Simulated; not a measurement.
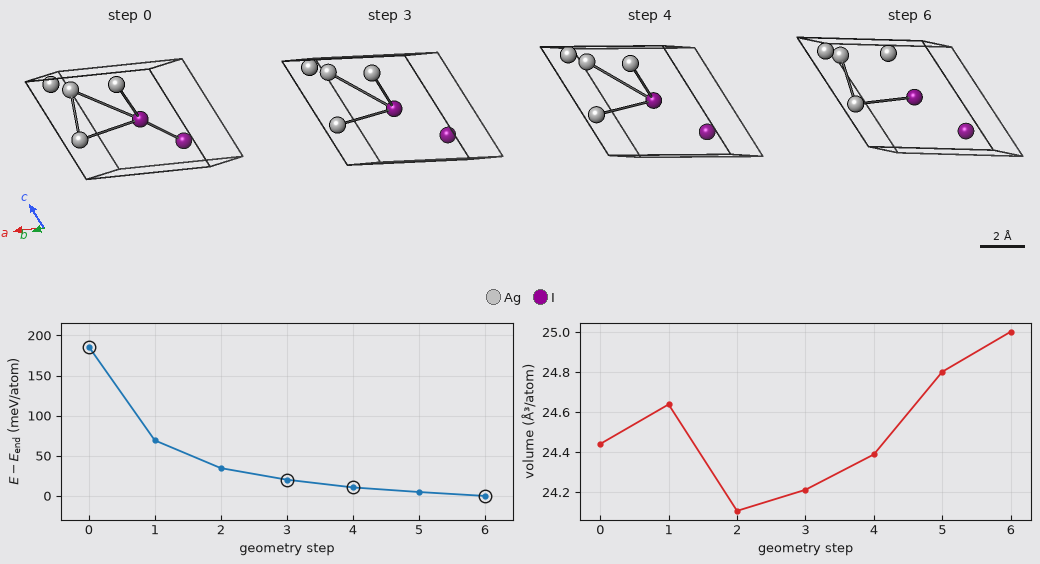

Frames of a relaxation of crystalline Ag2I (built on the cubic Laves (C15)_227 type) (coarse preliminary run), marked on the history of the run. A ball-and-stick model of the cell of the calculation, reduced to other axes, seen from a free direction. Lengths and directions refer to the drawn axes.

Level of theory: DFT PBE, scalar-relativistic, plane waves, PAW. (plane-wave cutoff 420 eV; k-point mesh 6 × 6 × 6; occupations gaussian; smearing width 0.1 eV; no spin polarisation; cell and atoms relaxed; force threshold 0.015 eV/Å; at most 120 steps)

**Describe the path.**

The run was cut off at its time limit before the relaxation converged, so the last structure is only a point on the way. The largest move relative to the cell is that of an Ag atom, 0.37 Å roughly along [0 2 1]. By element the largest moves are Ag 0.37 Å, I 0.29 Å. Cell: a 5.877 → 5.865 Å (−0.2 %), b 5.890 → 5.913 Å (+0.4 %), c 5.910 → 6.757 Å (+14.3 %), α 60.4° → 53.2°, β 60.7° → 53.6°, γ 60.8° → 64.3°. Volume +2.3 %. Near-neighbour distances that change, for instance: Ag–Ag 2.749 → 3.725 Å, Ag–I 3.790 → 3.012 Å, I–I 2.894 → 3.645 Å, Ag–I 3.162 → 3.877 Å. Among the angles between lasting bonds that change: Ag–Ag–I 121.8° → 103.5°, Ag–I–Ag 150.6° → 138.4°, Ag–I–Ag 101.6° → 112.1°. The space group stays P1 (No. 1). After 6 geometry steps the energy has fallen by 186 meV per atom. The largest force component goes from 1.5 to 0.11 eV/Å. The pressure goes from 3.01 to 0.20 GPa. From step 0 to 3: an I atom moves most (0.34 Å), volume −0.9 %, energy −166 meV per atom. From step 3 to 4: an Ag atom moves most (0.08 Å), volume +0.7 %, energy −9.6 meV per atom. From step 4 to 6: Ag atoms move most (0.20 Å), volume +2.5 %, energy −10.6 meV per atom.

```csv
step,"E − E(0), meV/atom","largest force component, eV/Å","pressure, GPa","volume, Å³/atom"
0,0.00,1.4758,3.01,24.441
1,-116.80,0.5351,0.11,24.639
2,-151.38,0.1874,0.12,24.107
3,-165.82,0.2083,-0.01,24.212
4,-175.44,0.3676,0.21,24.389
5,-181.17,0.1741,0.06,24.802
6,-186.07,0.1068,0.20,25.002
```

Time and hardware: the PBE cell relaxation behind this (6 atoms in its input) was stopped at its time limit after 20 min of wall time on one thread of Arm Neoverse V1, with a peak memory of 0.95 GiB. Launch command: `dft run input.yaml --threads 1 --pin off --max-ram 2560MiB --backend cpu --events-out ev --progress --plain --runs-dir out`. The host was shared, and the program was a development build.
